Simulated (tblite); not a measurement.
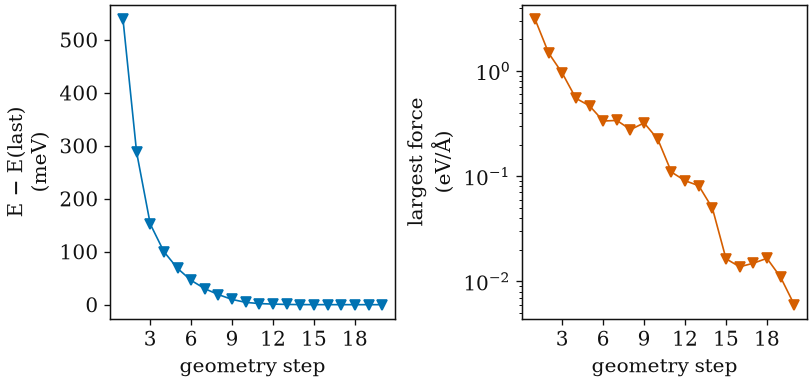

History of a geometry optimisation.

System: C$_{5}$H$_{5}$ClNP (SMILES Cc1nc(Cl)ccp1).
Method: tblite 0.8.0, GFN2-xTB geometry optimisation, gas phase.

**How did the optimisation end?**

The optimisation met its thresholds at geometry 20, counting the start as the first. The energy fell by about 540 meV from the first step to the last. The largest force goes from about 3.1 eV/Å at the start to 6 × 10⁻³ eV/Å at the end.
